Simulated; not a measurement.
**SrIr2: one candidate of a structure search**

Aim: relax a trial structure of SrIr2 and see where it ends.

Method: DFT PBE, scalar-relativistic, plane waves, PAW.

## 1. Starting point

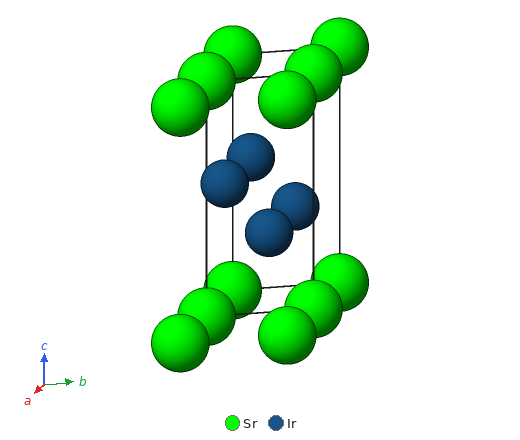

The starting structure, seen slightly off an axis (strontium green, iridium blue). 2×1×1 cells are drawn. Atoms on the faces are drawn again on the opposite ones.

As a file:

```
Sr Ir
1.0
     3.55647    0.00000    0.00000
    -1.77824    3.08000    0.00000
     0.00000    0.00000    7.74697
Sr Ir
1 2
Direct
  0.00000 0.00000 0.00000
  0.66667 0.33333 0.62846
  0.33333 0.66667 0.37154
```

Recipe of the guess: close-packed layers stacked ABC|A (P-3m1, No. 164). Lengths come from tabulated atomic sizes and are only a guess.

## 2. The guess as it stands, on a coarse mesh

input.yaml reads:

```yaml
crystal:
  lattice:
    - [3.55647452, 0.0, 0.0]
    - [-1.77823726, 3.07999728, 0.0]
    - [0.0, 0.0, 7.7469693]
  atoms:
    - { symbol: Sr, position: [0.0, 0.0, 0.0] }
    - { symbol: Ir, position: [0.66666667, 0.33333333, 0.62846352] }
    - { symbol: Ir, position: [0.33333333, 0.66666667, 0.37153648] }
basis:
  ecutwfc: 420
kpoints:
  mp_grid: { grid: [6, 6, 2] }
hamiltonian:
  xc: pbe
scf:
  occupations: { method: gaussian, width: 0.1 }
  lower_state_search: "off"
output:
  forces: true
  stress: true
  eigenvalues: true
```

Command:

```sh
$ dft run input.yaml --threads 1 --pin off --max-ram 2048MiB --backend cpu --events-out ev --progress --plain --runs-dir out
```

What it wrote, shortened:

```text
Warning: RAYON_NUM_THREADS=1 ignored (pool sized by the plan → 1); use --threads N
[...]
Pseudopotentials: kind: paw
Pseudopotential: Sr, paw, valence charge 10, recommended cutoff 420 eV (normal), Sr.paw
Pseudopotential: Ir, paw, valence charge 17, recommended cutoff 420 eV (normal), Ir.paw
Functional definition: PBE
[...]
Crystal: 3 atoms, lattice volume = 84.860 Å³
Basis set: ecut = 420 eV, 1639 PW (Γ), exchange–correlation on 48×48×108 points (8 copies of the dense FFT grid, shifted against one another)
Bands: 27, of which v1, the nominal top of the filled ones, is band 22 counted from 1 (21 counted from 0)
Symmetry: 12 space group operations
Space group: P-3m1 (ITA 164), of the structure as read, at distance tolerance 4.4e-5 Å
k-points: 14 of 72
[...]
SCF iter   1: F=—  HF=-27410.535783 eV  |F-HF|=—  |Δ(HF+E_count)|=         —  Δρ=8.60e-3  dr2=1.45e-1  ethr=1.77e-3  ⟨swp⟩=6.9  Hψ=1774  notcnv=0
[...]
SCF iter   7: F=-27410.535067 eV  HF=-27410.535067 eV  |F-HF|=1.75e-8  |Δ(HF+E_count)|=   2.75e-7  Δρ=5.36e-6  dr2=3.97e-8  ethr=2.27e-10  ⟨swp⟩=7.4  Hψ=1845  notcnv=0
[...]
SCF converged after 7 iterations
Free energy (F): -27410.535067 eV
[...]
E sigma→0 (E₀):  -27410.512197 eV
Entropy (-TS):   -0.045739 eV (-15.246 meV/atom)
Fermi energy:    10.430074 eV
[...]
--- Forces (eV/Å), atoms counted from 1 ---
  atom   1  Sr    -0.00000000     0.00000000     0.00000000
  atom   2  Ir    -0.00000000    -0.00000000    -1.73085669
  atom   3  Ir     0.00000000     0.00000000     1.73085669
[...]
--- Stress (GPa, compression-positive) ---
      -14.249248      -0.000000      -0.000000
       -0.000000     -14.249248      -0.000000
       -0.000000      -0.000000     -23.630204
  P = ⅓ Tr σ = -17.3762 GPa (-173.762 kbar)
--- Band table (eV; the first three rows and the last of 14) ---
  k-point 0: bands = ["-80.8060", "-80.7907", "-37.7457", "-37.6536", "-37.6536", "-37.5940", "-37.5879", "-37.5879", "-25.2029", "-7.0671", "-6.9104", "-6.9104", "4.7153", "7.1379", "8.2019", "8.2779", "8.2779", "8.6722", "8.6722", "9.3290", "10.1756", "10.1756", "10.4818", "10.8694", [...]
[...]
```

Run time: 1.7 s. Hardware: 1 thread of Arm Neoverse V2, shared host; peak memory 0.32 GiB.

Read-out: pressure -17.4 GPa, largest force 1.73 eV/Å, gap on this mesh none (metal). A cheap, loose relaxation comes first.

## 3. Coarse relaxation

input.yaml: that of step 2 with these lines changed.

```diff
@@ -22 +22,6 @@
   eigenvalues: true
+relax:
+  adjacent_minimum: "off"
+  f_tol: 0.04
+  max_steps: 70
+  cell: { stress_tol: 0.4 }
```

Command:

```sh
$ dft run input.yaml --threads 1 --pin off --max-ram 2048MiB --backend cpu --events-out ev --progress --plain --runs-dir out
```

What it wrote:

```text
Warning: RAYON_NUM_THREADS=1 ignored (pool sized by the plan → 1); use --threads N
Engine: dft, aarch64-unknown-linux-gnu
[... 4 set-up lines as earlier in the session ...]
  parameter kappa = 0.804
  parameter beta = 0.06672455060314922
  exchange = pbe_x(kappa = kappa, mu = beta*pi^2/3)
  correlation = pbe_c(beta = beta)
Crystal: 3 atoms, lattice volume = 84.860 Å³
Basis set: ecut = 420 eV, 1639 PW (Γ), exchange–correlation on 48×48×108 points (8 copies of the dense FFT grid, shifted against one another)
Bands: 27, of which v1, the nominal top of the filled ones, is band 22 counted from 1 (21 counted from 0)
[... 2 set-up lines as earlier in the session ...]
k-points: 14 of 72
Non-local potential: Sr, projectors of the file, l = 0: 3, l = 1: 2, l = 2: 2
Non-local potential: Ir, projectors of the file, l = 0: 3, l = 1: 2, l = 2: 2, l = 3: 1
PAW form: soft (Blöchl's): semilocal exchange-correlation on the pseudo side does not see the compensation charge
PAW one-centre angular grid: Sr, 110 points (default); XC on 64 Gauss nodes
PAW one-centre angular grid: Ir, 590 points (default); XC on 64 Gauss nodes
Initial density: superposition of atomic densities (neutral atoms: chi_scale 0, normalization atom), corrected by the library's trained network
Initial wavefunctions: pseudopotential atomic-orbital guess
Functional: x = pbe(κ = 0.804, μ = 0.2195149727645171), c = pbe(β = 0.06672455060314922)
SCF iter   1: F=—  HF=-27410.535783 eV  |F-HF|=—  |Δ(HF+E_count)|=         —  Δρ=8.60e-3  dr2=1.45e-1  ethr=1.77e-3  ⟨swp⟩=6.9  Hψ=1774  notcnv=0
preconditioner: auto → Kerker (q_TF=auto, 2.445 Å⁻¹)  [metal: Δε(μ)=0.029 eV  Ē_g=6.969 eV  σ=0.100 eV  W_gap=0.16  n_scr=24 (ndim 8)  ℏωp=20.6 eV  f_vac=0.000  D(μ)=8.69/eV (n_scr^D=124)]
SCF iter   2: F=—  HF=-27410.535474 eV  |F-HF|=—  |Δ(HF+E_count)|=   3.09e-4  Δρ=2.99e-3  dr2=1.32e-2  ethr=3.30e-4  ⟨swp⟩=1.1  Hψ=491  notcnv=0
SCF iter   3: F=—  HF=-27410.535376 eV  |F-HF|=—  |Δ(HF+E_count)|=   9.88e-5  Δρ=1.18e-3  dr2=4.10e-3  ethr=3.01e-5  ⟨swp⟩=1.1  Hψ=377  notcnv=0
SCF iter   4: F=—  HF=-27410.535083 eV  |F-HF|=—  |Δ(HF+E_count)|=   2.92e-4  Δρ=3.37e-4  dr2=2.14e-4  ethr=9.32e-6  ⟨swp⟩=2.2  Hψ=467  notcnv=0
SCF iter   5: F=—  HF=-27410.535087 eV  |F-HF|=—  |Δ(HF+E_count)|=   3.70e-6  Δρ=1.65e-4  dr2=1.59e-5  ethr=4.87e-7  ⟨swp⟩=1.8  Hψ=450  notcnv=0
SCF iter   6: F=—  HF=-27410.535066 eV  |F-HF|=—  |Δ(HF+E_count)|=   2.05e-5  Δρ=3.11e-5  dr2=8.92e-7  ethr=3.61e-8  ⟨swp⟩=2.3  Hψ=580  notcnv=0
SCF iter   7: F=-27410.535067 eV  HF=-27410.535067 eV  |F-HF|=1.75e-8  |Δ(HF+E_count)|=   2.75e-7  Δρ=5.36e-6  dr2=3.97e-8  ethr=2.27e-10  ⟨swp⟩=7.4  Hψ=1827  notcnv=0
SCF 1 converged in 7 iterations: F = -27410.535067 eV  dr2 = 3.97e-8
relax step   1: F+E_penalty+E_count = -27410.53506652 eV  Δ(F+E_penalty+E_count) = +0.000e0 eV  max|allowed force component| = 1.731e0 eV/Å  Δτ_max = 0.0000 Å  P = -17.376 GPa  Ω = 84.860 Å³  (7 SCF iters, dr2 threshold 1.00e-7 eV, accepted)
Crystal: 3 atoms, lattice volume = 76.020 Å³
Basis set: ecut = 420 eV, 1477 PW (Γ), exchange–correlation on 48×48×108 points (8 copies of the dense FFT grid, shifted against one another)
Initial density: handed on by an earlier stage of this run
Initial wavefunctions: those handed on with the density
SCF iter   1: F=—  HF=-27411.896030 eV  |F-HF|=—  |Δ(HF+E_count)|=         —  Δρ=2.89e-2  dr2=3.27e0  ethr=3.10e-3  ⟨swp⟩=7.4  Hψ=1724  notcnv=0
preconditioner: auto → Kerker (q_TF=auto, 2.491 Å⁻¹)  [metal: Δε(μ)=0.004 eV  Ē_g=7.353 eV  σ=0.100 eV  W_gap=0.02  n_scr=22 (ndim 8)  ℏωp=21.7 eV  f_vac=0.000  D(μ)=8.80/eV (n_scr^D=136)]
SCF iter   2: F=—  HF=-27411.711860 eV  |F-HF|=—  |Δ(HF+E_count)|=   1.84e-1  Δρ=1.11e-2  dr2=5.66e-1  ethr=3.10e-3  ⟨swp⟩=1.0  Hψ=490  notcnv=0
SCF iter   3: F=—  HF=-27411.669381 eV  |F-HF|=—  |Δ(HF+E_count)|=   4.25e-2  Δρ=3.20e-3  dr2=3.64e-2  ethr=1.29e-3  ⟨swp⟩=1.4  Hψ=381  notcnv=0
SCF iter   4: F=—  HF=-27411.664761 eV  |F-HF|=—  |Δ(HF+E_count)|=   4.62e-3  Δρ=9.27e-4  dr2=7.34e-4  ethr=8.28e-5  ⟨swp⟩=1.1  Hψ=385  notcnv=0
SCF iter   5: F=—  HF=-27411.664655 eV  |F-HF|=—  |Δ(HF+E_count)|=   1.06e-4  Δρ=3.09e-4  dr2=8.80e-5  ethr=1.67e-6  ⟨swp⟩=2.1  Hψ=500  notcnv=0
SCF iter   6: F=—  HF=-27411.664654 eV  |F-HF|=—  |Δ(HF+E_count)|=   1.28e-6  Δρ=6.05e-5  dr2=3.26e-6  ethr=2.00e-7  ⟨swp⟩=2.6  Hψ=545  notcnv=0  defer=3
SCF iter   7: F=—  HF=-27411.664654 eV  |F-HF|=—  |Δ(HF+E_count)|=   7.71e-7  Δρ=1.62e-5  dr2=7.08e-7  ethr=6.82e-10  ⟨swp⟩=8.2  Hψ=1825  notcnv=0
SCF iter   8: F=-27411.664654 eV  HF=-27411.664654 eV  |F-HF|=1.95e-8  |Δ(HF+E_count)|=   4.29e-8  Δρ=4.07e-6  dr2=3.36e-8  ethr=6.82e-10  ⟨swp⟩=3.9  Hψ=1130  notcnv=0
SCF 2 converged in 8 iterations: F = -27411.664654 eV  dr2 = 3.36e-8
relax step   2: F+E_penalty+E_count = -27411.66465421 eV  Δ(F+E_penalty+E_count) = -1.130e0 eV  max|allowed force component| = 6.511e-1 eV/Å  Δτ_max = 0.0903 Å  P = -11.622 GPa  Ω = 76.020 Å³  energy of the carried Pulay correction = +1.310e-3 eV  (8 SCF iters, dr2 threshold 3.00e-7 eV, accepted)
Crystal: 3 atoms, lattice volume = 69.447 Å³
Basis set: ecut = 420 eV, 1355 PW (Γ), exchange–correlation on 48×48×108 points (8 copies of the dense FFT grid, shifted against one another)
SCF iter   1: F=—  HF=-27412.195035 eV  |F-HF|=—  |Δ(HF+E_count)|=         —  Δρ=2.13e-2  dr2=1.66e0  ethr=3.10e-3  ⟨swp⟩=7.1  Hψ=1616  notcnv=0
preconditioner: auto → Kerker (q_TF=auto, 2.528 Å⁻¹)  [metal: Δε(μ)=0.051 eV  Ē_g=7.734 eV  σ=0.100 eV  W_gap=0.28  n_scr=22 (ndim 8)  ℏωp=22.7 eV  f_vac=0.000  D(μ)=6.59/eV (n_scr^D=80)]
SCF iter   2: F=—  HF=-27412.095378 eV  |F-HF|=—  |Δ(HF+E_count)|=   9.97e-2  Δρ=7.84e-3  dr2=3.04e-1  ethr=3.10e-3  ⟨swp⟩=1.1  Hψ=491  notcnv=0
SCF iter   3: F=—  HF=-27412.071061 eV  |F-HF|=—  |Δ(HF+E_count)|=   2.43e-2  Δρ=2.26e-3  dr2=1.58e-2  ethr=6.92e-4  ⟨swp⟩=1.3  Hψ=379  notcnv=0
SCF iter   4: F=—  HF=-27412.068540 eV  |F-HF|=—  |Δ(HF+E_count)|=   2.52e-3  Δρ=5.80e-4  dr2=2.32e-4  ethr=3.59e-5  ⟨swp⟩=1.6  Hψ=418  notcnv=0
SCF iter   5: F=—  HF=-27412.068529 eV  |F-HF|=—  |Δ(HF+E_count)|=   1.15e-5  Δρ=1.70e-4  dr2=2.38e-5  ethr=5.28e-7  ⟨swp⟩=2.1  Hψ=529  notcnv=0  defer=2
SCF iter   6: F=—  HF=-27412.068529 eV  |F-HF|=—  |Δ(HF+E_count)|=   4.67e-8  Δρ=3.66e-5  dr2=1.09e-6  ethr=5.42e-8  ⟨swp⟩=2.4  Hψ=542  notcnv=0  defer=3
SCF iter   7: F=-27412.068529 eV  HF=-27412.068529 eV  |F-HF|=6.75e-8  |Δ(HF+E_count)|=   1.57e-7  Δρ=7.92e-6  dr2=1.14e-7  ethr=6.82e-10  ⟨swp⟩=7.8  Hψ=1701  notcnv=0
SCF 3 converged in 7 iterations: F = -27412.068529 eV  dr2 = 1.14e-7
relax step   3: F+E_penalty+E_count = -27412.06852908 eV  Δ(F+E_penalty+E_count) = -4.039e-1 eV  max|allowed force component| = 5.359e-1 eV/Å  Δτ_max = 0.0260 Å  P = -2.875 GPa  Ω = 69.447 Å³  energy of the carried Pulay correction = +2.382e-3 eV  (7 SCF iters, dr2 threshold 3.00e-7 eV, accepted)
Crystal: 3 atoms, lattice volume = 66.000 Å³
Basis set: ecut = 420 eV, 1295 PW (Γ), exchange–correlation on 48×48×108 points (8 copies of the dense FFT grid, shifted against one another)
iter 1 solved again at ethr=5.57e-4 eV; its pass at ethr=3.10e-3 eV (dr2=2.45e-1 eV) is discarded
SCF iter   1: F=—  HF=-27412.220363 eV  |F-HF|=—  |Δ(HF+E_count)|=         —  Δρ=1.03e-2  dr2=2.46e-1  ethr=5.57e-4  ⟨swp⟩=1.0  Hψ=2160  notcnv=0
preconditioner: auto → Kerker (q_TF=auto, 2.550 Å⁻¹)  [metal: Δε(μ)=0.037 eV  Ē_g=7.884 eV  σ=0.100 eV  W_gap=0.20  n_scr=22 (ndim 8)  ℏωp=23.3 eV  f_vac=0.000  D(μ)=6.15/eV (n_scr^D=68)]
SCF iter   2: F=—  HF=-27412.203253 eV  |F-HF|=—  |Δ(HF+E_count)|=   1.71e-2  Δρ=4.92e-3  dr2=6.87e-2  ethr=5.57e-4  ⟨swp⟩=1.0  Hψ=378  notcnv=0
SCF iter   3: F=—  HF=-27412.195954 eV  |F-HF|=—  |Δ(HF+E_count)|=   7.30e-3  Δρ=1.11e-3  dr2=1.87e-3  ethr=1.56e-4  ⟨swp⟩=1.1  Hψ=380  notcnv=0
SCF iter   4: F=—  HF=-27412.195641 eV  |F-HF|=—  |Δ(HF+E_count)|=   3.13e-4  Δρ=2.58e-4  dr2=6.93e-5  ethr=4.26e-6  ⟨swp⟩=2.2  Hψ=457  notcnv=0
SCF iter   5: F=—  HF=-27412.195637 eV  |F-HF|=—  |Δ(HF+E_count)|=   3.83e-6  Δρ=5.97e-5  dr2=2.94e-6  ethr=1.58e-7  ⟨swp⟩=2.2  Hψ=520  notcnv=0
SCF iter   6: F=-27412.195637 eV  HF=-27412.195637 eV  |F-HF|=4.31e-8  |Δ(HF+E_count)|=   4.00e-8  Δρ=1.40e-5  dr2=1.05e-7  ethr=6.82e-10  ⟨swp⟩=7.6  Hψ=1844  notcnv=0
SCF 4 converged in 6 iterations: F = -27412.195637 eV  dr2 = 1.05e-7
relax step   4: F+E_penalty+E_count = -27412.19563690 eV  Δ(F+E_penalty+E_count) = -1.271e-1 eV  max|allowed force component| = 1.799e-2 eV/Å  Δτ_max = 0.0578 Å  P = +0.087 GPa  Ω = 66.000 Å³  energy of the carried Pulay correction = +2.982e-3 eV  (6 SCF iters, dr2 threshold 3.00e-7 eV, accepted)
Basis set: ecut = 420 eV, 1295 PW (Γ), exchange–correlation on 48×48×90 points (8 copies of the dense FFT grid, shifted against one another)
Initial wavefunctions: pseudopotential atomic-orbital guess (no wavefunctions were taken with the density)
iter 1 solved again at ethr=5.65e-6 eV; its pass at ethr=3.10e-3 eV (dr2=2.49e-3 eV) is discarded
SCF iter   1: F=—  HF=-27412.191395 eV  |F-HF|=—  |Δ(HF+E_count)|=         —  Δρ=5.38e-4  dr2=2.74e-5  ethr=5.65e-6  ⟨swp⟩=3.0  Hψ=2705  notcnv=0
eigensolver tolerance schedule: the retry pair's looser diagonalisation over-reported the residual by 89.68 of it (diagonalisation noise at 0.20 of the residual, at the tolerance the schedule requests for it); recorded, not acted on — ethr = c·dr2/N_el stays at c = 1.0e-1
preconditioner: auto → Kerker (q_TF=auto, 2.550 Å⁻¹)  [metal: Δε(μ)=0.067 eV  Ē_g=7.913 eV  σ=0.100 eV  W_gap=0.36  n_scr=22 (ndim 8)  ℏωp=23.3 eV  f_vac=0.000  D(μ)=6.09/eV (n_scr^D=68)]
SCF iter   2: F=—  HF=-27412.191388 eV  |F-HF|=—  |Δ(HF+E_count)|=   6.60e-6  Δρ=2.80e-4  dr2=7.00e-6  ethr=6.23e-8  ⟨swp⟩=2.2  Hψ=640  notcnv=0
SCF iter   3: F=—  HF=-27412.191402 eV  |F-HF|=—  |Δ(HF+E_count)|=   1.44e-5  Δρ=1.60e-5  dr2=7.55e-8  ethr=1.59e-8  ⟨swp⟩=2.7  Hψ=667  notcnv=0
SCF iter   4: F=—  HF=-27412.191388 eV  |F-HF|=—  |Δ(HF+E_count)|=   1.48e-5  Δρ=4.10e-6  dr2=1.28e-8  ethr=1.72e-10  ⟨swp⟩=1.4  Hψ=427  notcnv=0
iter 5 did not close the SCF: its close was put off for the readings that it lacked (scf_convergence_deferred on its scf_iter line)
SCF iter   5: F=-27412.191388 eV  HF=-27412.191388 eV  |F-HF|=1.46e-11  |Δ(HF+E_count)|=   1.17e-9  Δρ=6.10e-7  dr2=2.73e-10  ethr=2.91e-11  ⟨swp⟩=1.6  Hψ=389  notcnv=0
SCF iter   6: F=-27412.191388 eV  HF=-27412.191388 eV  |F-HF|=4.73e-11  |Δ(HF+E_count)|=  1.31e-10  Δρ=1.52e-7  dr2=5.45e-11  ethr=1.00e-12  ⟨swp⟩=3.0  Hψ=1336  notcnv=0
SCF 5 converged in 6 iterations: F = -27412.191388 eV  dr2 = 5.45e-11
relax step   5: F+E_penalty+E_count = -27412.19138762 eV  Δ(F+E_penalty+E_count) = +4.249e-3 eV  max|allowed force component| = 1.963e-2 eV/Å  Δτ_max = 0.0000 Å  P = +0.095 GPa  Ω = 66.000 Å³  stress off target by 1.71e-1 GPa  SCF on the basis re-selected at this cell (its energy is not comparable with the rows above)  (6 SCF iters)
basis re-selected at this cell: Δ(F+E_penalty+E_count) = +4.249e-3 eV, ΔP = +0.008 GPa vs the last step (what re-selecting the basis moved, of the pressure what is left beyond the Pulay correction that the steps carried, after the strain that the cell walked since its last selection, with what the two solves' SCF thresholds leave and, on support functions, any second-order correction that the steps lacked; it is no measure of the basis error at this ecutwfc). The dense FFT grid was sized anew with the basis: this SCF ran on 24×24×45 points, the steps before it on 24×24×54, so part of this shift can come from that change (see relax.cell in the input reference). This SCF's stress stands 1.71e-1 GPa from its target on what of the cell is left free (relax.cell.stress_tol is 4.00e-1 GPa) and its largest allowed force component is 1.96e-2 eV/Å (relax.f_tol is 4.00e-2 eV/Å): within both
SCF converged after 6 iterations
Free energy (F): -27412.191388 eV
Harris-Foulkes:  -27412.191388 eV  (|F-HF|=4.73e-11)
Internal energy: -27412.160934 eV  (E = F + TS)
E sigma→0 (E₀):  -27412.176161 eV
Entropy (-TS):   -0.030453 eV (-10.151 meV/atom)
Fermi energy:    14.636465 eV
--- Per-component energies (eV) ---
  E_band       = -528.007171
  E_kinetic    = 1490.549616
  E_local      = -4718.259841  (includes V_loc(G=0)·N_el)
  E_nonlocal   = 351.717567
  E_hartree    = 1805.991870
  E_xc         = -706.249749
  E_vxc        = -758.057251  (∫ρ·V_xc dr)
  E_paw        = -21142.542691  (= ΣΔE_a)
  E_vpaw       = -505.941439  (= ΣTr[D̂ρ^β])
  E_aug_tail   = 0.000132  (compensation charges beyond the density's cutoff)
  E_ewald      = -4493.367840
  E_smearing   = -0.030453  (= −TS)
  E_closure    = 0.000000  (closes the sum)
  Σ components = -27412.191388   (vs F -27412.191388, Δ=0.00e0)
--- Forces (eV/Å), atoms counted from 1 ---
  atom   1  Sr    -0.00000000    -0.00000000     0.00000000
  atom   2  Ir     0.00000000    -0.00000000     0.01962758
  atom   3  Ir    -0.00000000     0.00000000    -0.01962758
  max |Σ_I F_I| component: 4.63e-18 eV/Å
--- Stress (GPa, compression-positive) ---
        0.171309       0.000000       0.000000
        0.000000       0.171309      -0.000000
        0.000000      -0.000000      -0.058947
  P = ⅓ Tr σ = 0.0946 GPa (0.946 kbar)
--- Band table (eV; the first three rows and the last of 14) ---
  k-point 0: bands = ["-77.0626", "-76.9784", "-34.1535", "-34.0234", "-34.0234", "-33.7400", "-33.7400", "-33.7318", "-20.3767", "-2.4266", "-1.9201", "-1.9201", "7.4193", "9.9632", "10.7657", "10.7657", "11.4274", "11.4274", "12.2661", "13.9403", "14.4983", "14.4983", "15.5393", "15.5393", "15.7588", "18.1473", "18.8291"]
  k-point 1: bands = ["-77.0626", "-76.9784", "-34.1533", "-34.0234", "-34.0234", "-33.7400", "-33.7400", "-33.7320", "-20.3765", "-2.4418", "-1.9205", "-1.9205", "7.8800", "9.8248", "10.8196", "10.8196", "11.2466", "11.4069", "11.4069", "13.9915", "14.5921", "14.5921", "15.2438", "15.2438", "16.1699", "18.8756", "18.8901"]
  k-point 2: bands = ["-77.0573", "-76.9831", "-34.1595", "-34.0636", "-34.0379", "-33.7341", "-33.7314", "-33.7116", "-20.3348", "-2.3665", "-2.2657", "-1.9934", "8.0343", "10.2519", "10.7225", "10.8880", "11.1258", "11.7931", "12.9845", "13.7593", "14.2017", "14.5051", "14.6585", "15.4712", "16.2380", "18.0010", "19.2501"]
  k-point 13: bands = ["-77.0190", "-77.0190", "-34.1631", "-34.1631", "-34.1196", "-33.7084", "-33.6875", "-33.6875", "-20.1843", "-2.8146", "-2.8146", "-2.1448", "10.6201", "10.8067", "10.8067", "11.3847", "11.8266", "11.8266", "13.0507", "14.0085", "14.0085", "14.6598", "15.5193", "15.5193", "17.3237", "17.3237", "18.5063"]
--- Relaxed structure (4 steps of the walk, 4 accepted, 1 SCFs on fresh bases) ---
  F+E_penalty+E_count = -27412.19138762 eV   max|allowed force component| = 1.963e-2 eV/Å   (the final SCF, on the basis selected at the relaxed cell)
  cell:  # Å, volume = 66.0005 Å³
    - [3.3951556250708337, 1.2885165170915572e-32, -8.750882730359627e-17]
    - [-1.6975778125354168, 2.940291021112977, 2.187720682589907e-17]
    - [-1.906180390252335e-16, -5.502668807180858e-17, 6.611456717544297]
  atoms:
    - { symbol: Sr, position: [1.1458195025834232e-34, -1.5893104750438288e-34, 0.0] }
    - { symbol: Ir, position: [0.6666666666666665, 0.3333333333333333, 0.6209082996816081] }
    - { symbol: Ir, position: [0.3333333333333333, 0.6666666666666666, 0.37909170031839184] }
```

It took 9.4 s on 1 thread of Arm Neoverse V2, shared host; peak memory 0.34 GiB.

The steps of the relaxation:

| step | energy from step 1 (eV/cell) | largest force component (eV/Å) | pressure (GPa) | volume (Å³) |
| --- | --- | --- | --- | --- |
| 1 | 0.0000 | 1.7309 | -17.38 | 84.86 |
| 2 | -1.1296 | 0.6511 | -11.62 | 76.02 |
| 3 | -1.5335 | 0.5359 | -2.87 | 69.45 |
| 4 | -1.6606 | 0.0180 | 0.09 | 66.00 |
| 5 | -1.6563 | 0.0196 | 0.09 | 66.00 |

Step 1 is the start. Step 5 repeats the geometry before it on a plane-wave basis chosen anew for that cell, so its energy need not be comparable with the rows above.

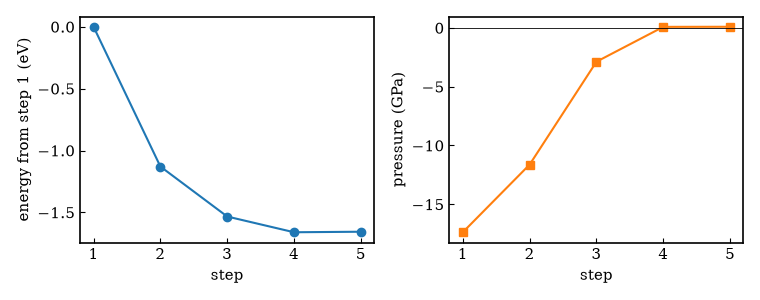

Energy and pressure along the relaxation.

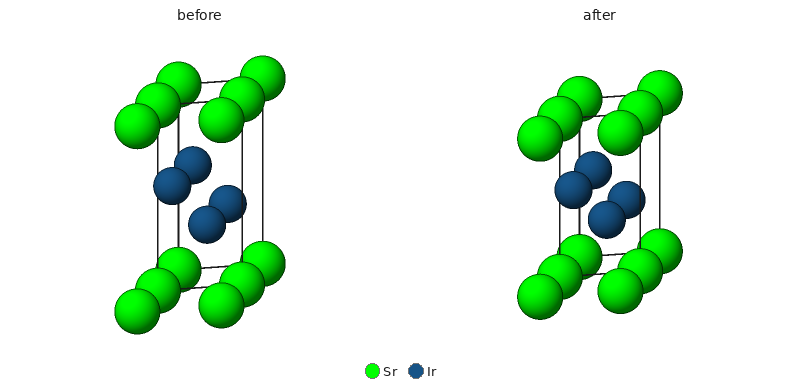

The structure before (left) and after (right) the relaxation, drawn at the same scale.

|  | before | after | change |
| --- | --- | --- | --- |
| a (Å) | 3.556 | 3.395 | -4.5 % |
| b (Å) | 3.556 | 3.395 | -4.5 % |
| c (Å) | 7.747 | 6.611 | -14.7 % |
| volume (Å³/atom) | 28.29 | 22.00 | -22.2 % |
| shortest distance (Å) | 2.860 | 2.530 | -11.5 % |
| space group (0.01 Å) | P-3m1 | P-3m1 | same |

The run keeps the 12 symmetry operations of the start, so it could not have lowered the symmetry.

(Part 1 of 2 ends here.)
